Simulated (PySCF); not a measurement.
# C₁₁H₁₄S: NMR shielding calculation

The run: NMR shielding calculation of C₁₁H₁₄S. Method and program: GIAO LDA/6-31G* NMR shielding, non-relativistic, gas phase (PySCF 2.14.0).

The geometry comes from this level: GFN2-xTB. Figures and captions count atoms from 1; the log counts them from 0 in places.

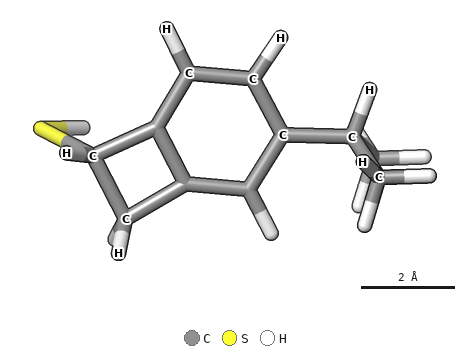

The structure (stick view, seen on its broad side). Bond lengths as drawn: C–C 1.37 to 1.56 Å, C–H 1.08 to 1.10 Å, C–S 1.82 Å and H–S 1.33 Å.

## Input
```
{"job": {"xc": "LDA", "basis": "6-31G*", "grid": 1, "kind": "nmr", "pop": false}, "charge": 0, "multiplicity": 1}
C     -2.419426    -0.170516     1.803831
C     -2.256277     0.230950     0.336107
C     -2.964290    -0.767469    -0.582203
C     -0.794789     0.355638    -0.024799
C     -0.289166     1.589340    -0.420876
C      1.046961     1.788909    -0.768062
C      1.844255     0.676268    -0.694330
C      1.356700    -0.566112    -0.286156
C      0.043726    -0.765168     0.048676
C      2.700719    -1.237524    -0.418945
C      3.237181     0.145304    -0.892612
S      4.548907     0.899272     0.122290
H     -3.473369    -0.195024     2.071770
H     -1.914636     0.544514     2.449896
H     -1.996715    -1.155358     1.986140
H     -2.727027     1.210645     0.198348
H     -4.027655    -0.797192    -0.354597
H     -2.840961    -0.476894    -1.623251
H     -2.559269    -1.768262    -0.455022
H     -0.964227     2.432954    -0.461249
H      1.407997     2.760508    -1.069182
H     -0.334689    -1.726860     0.359896
H      2.759250    -2.029162    -1.164520
H      3.136140    -1.590451     0.515019
H      3.618952     0.174011    -1.912716
H      3.840664     0.931867     1.249820
```

The first line tells a small driver script what to run in PySCF; the rest is the geometry in Å.

Launch command:
```bash
OMP_NUM_THREADS=1 python <driver script> task.json out
```

## Output
```
final grid: 97904 points
cycle   1  E = -820.2145257900  dE =  1.508e+00  |g| = 7.563e-01  |ddm| = 5.385e+00
cycle   2  E = -820.0589297038  dE =  1.556e-01  |g| = 1.063e+00  |ddm| = 2.552e+00
cycle   3  E = -820.3770083229  dE = -3.181e-01  |g| = 1.169e-01  |ddm| = 1.738e+00
cycle   4  E = -820.3800059170  dE = -2.998e-03  |g| = 6.292e-02  |ddm| = 2.485e-01
cycle   5  E = -820.3809264803  dE = -9.206e-04  |g| = 2.606e-02  |ddm| = 9.560e-02
cycle   6  E = -820.3811061256  dE = -1.796e-04  |g| = 8.651e-03  |ddm| = 4.137e-02
cycle   7  E = -820.3811248735  dE = -1.875e-05  |g| = 2.506e-03  |ddm| = 1.230e-02
cycle   8  E = -820.3811265977  dE = -1.724e-06  |g| = 5.311e-04  |ddm| = 4.229e-03
cycle   9  E = -820.3811266471  dE = -4.945e-08  |g| = 3.559e-04  |ddm| = 1.104e-03
cycle  10  E = -820.3811266831  dE = -3.595e-08  |g| = 7.131e-05  |ddm| = 5.157e-04
cycle  11  E = -820.3811266838  dE = -7.401e-10  |g| = 5.183e-05  |ddm| = 1.746e-04
cycle  12  E = -820.3811266845  dE = -7.033e-10  |g| = 8.906e-06  |ddm| = 6.906e-05
converged SCF energy = -820.3811266845

GIAO shielding tensors (ppm)
atom      isotropic    diamagn.    paramagn.     s11        s22        s33       span
  0 C      167.417     249.413     -81.997    152.977    159.889    189.384     36.407
  1 C      153.063     245.567     -92.504    139.423    150.740    169.026     29.603
  2 C      167.915     248.952     -81.037    153.432    160.725    189.589     36.158
  3 C       50.009     251.972    -201.963    -25.027     -0.478    175.531    200.558
  4 C       70.764     263.647    -192.884    -14.359     63.824    162.825    177.184
  5 C       76.957     266.045    -189.088     -1.486     49.950    182.406    183.893
  6 C       51.396     249.619    -198.223    -29.306     28.317    155.177    184.483
  7 C       57.285     247.566    -190.281    -35.241     37.987    169.110    204.350
  8 C       79.632     270.976    -191.344     -0.147     53.797    185.247    185.394
  9 C      148.941     263.091    -114.150    125.960    145.277    175.587     49.627
 10 C      151.390     263.965    -112.574    132.726    158.064    163.382     30.656
 11 S      528.328    1054.096    -525.768    395.680    425.385    763.918    368.238
 12 H       30.557      29.878       0.679     26.715     27.745     37.212     10.497
 13 H       30.514      30.692      -0.178     26.559     29.009     35.975      9.416
 14 H       30.623      31.550      -0.928     26.604     30.489     34.775      8.171
 15 H       28.898      31.354      -2.456     25.423     27.688     33.584      8.161
 16 H       30.570      29.610       0.960     26.701     27.779     37.230     10.529
 17 H       30.528      30.197       0.331     26.536     28.910     36.138      9.603
 18 H       30.613      31.201      -0.588     26.462     30.565     34.811      8.349
 19 H       24.737      31.985      -7.247     20.910     23.889     29.414      8.503
 20 H       24.856      28.615      -3.759     21.450     24.681     28.437      6.987
 21 H       24.750      35.222     -10.472     20.981     22.260     31.009     10.028
 22 H       28.053      31.337      -3.284     24.261     27.136     32.762      8.501
 23 H       28.926      32.513      -3.588     24.885     29.441     32.451      7.566
 24 H       27.597      29.062      -1.465     24.046     26.448     32.295      8.249
 25 H       30.209      29.701       0.508     24.142     30.416     36.068     11.927
```

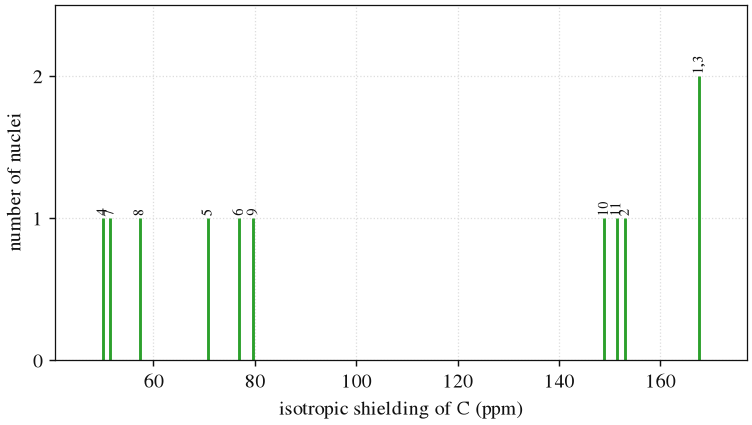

Isotropic shieldings of the carbon nuclei in this fixed geometry, labelled by atom number; shielding grows to the right, so chemical shift grows to the left. The least shielded is C4 (50.0 ppm), the most shielded C3 (167.9 ppm).

## Results in brief

| quantity | value |
| --- | --- |
| outcome | converged |
| total energy | −820.381127 hartree |
| HOMO | −5.33 eV |
| LUMO | −1.24 eV |
| dipole moment | 2.21 D |
| isotropic shielding, C | 50.0 to 167.9 ppm |
| isotropic shielding, S | 528.3 ppm |
| isotropic shielding, H | 24.7 to 30.6 ppm |
| hardware | 1 CPU thread, shared host |
| wall time | 50 s |
| peak memory | 0.79 GiB |

Hardware used: one thread of Arm Neoverse V1. The machine was shared with other jobs.
